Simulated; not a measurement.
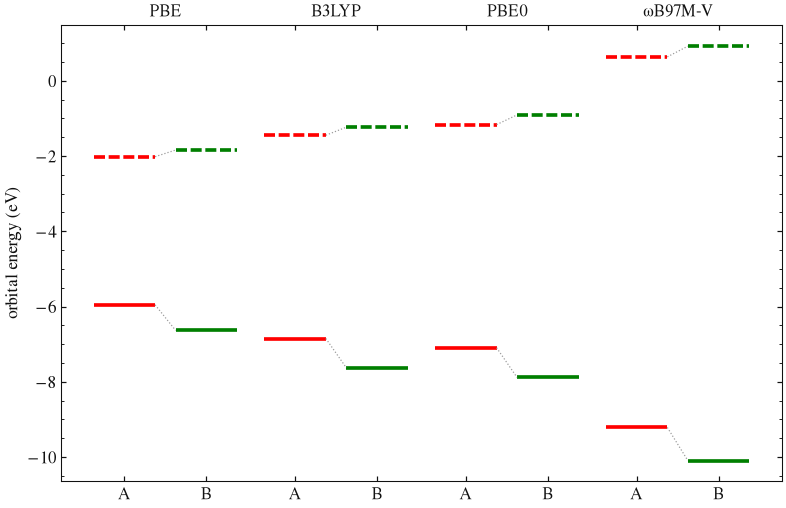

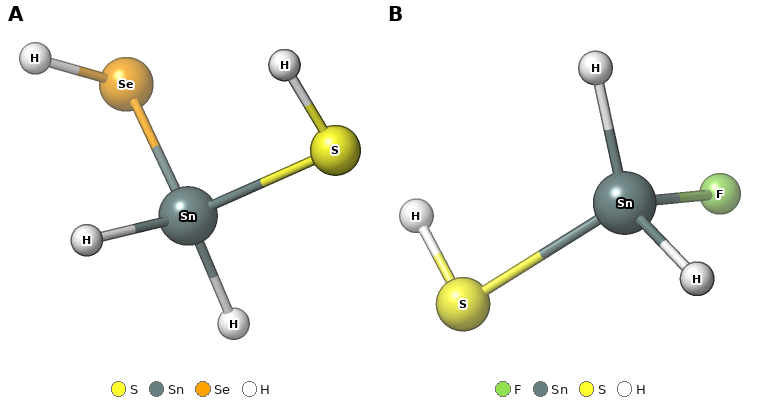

One change: A, SnH₄SeS (SMILES [SH][SnH2][SeH]), becomes B, SnH₃SF (SMILES [F][SnH2][SH]). SeH on Sn is replaced by F. HOMO (solid) and LUMO (dashed) computed in def2-TZVPP at PBE0-D4/def2-TZVP geometries, both minima by their frequencies, gas phase. Empty levels above zero depend strongly on the basis.

Question: What does the change do to HOMO and LUMO?

Answer: PBE: the HOMO falls by 0.68 eV, the LUMO rises by 0.18 eV, and the separation goes from 3.94 to 4.79 eV. B3LYP: the HOMO falls by 0.78 eV, the LUMO rises by 0.21 eV, and the separation goes from 5.40 to 6.40 eV. PBE0: the HOMO falls by 0.79 eV, the LUMO rises by 0.26 eV, and the separation goes from 5.93 to 6.98 eV. ωB97M-V: the HOMO falls by 0.88 eV, the LUMO rises by 0.28 eV, and the separation goes from 9.85 to 11.01 eV.

Question: Do the functionals agree on the effect?

Answer: They agree on the direction for both levels; the HOMO shift lies between −0.88 and −0.68 eV and the LUMO shift between 0.18 and 0.28 eV, while the separations themselves differ by up to 6.2 eV between functionals.

Known limits of this run: core potentials past krypton; spin-orbit coupling is left out, and with Sn it can shift these values.
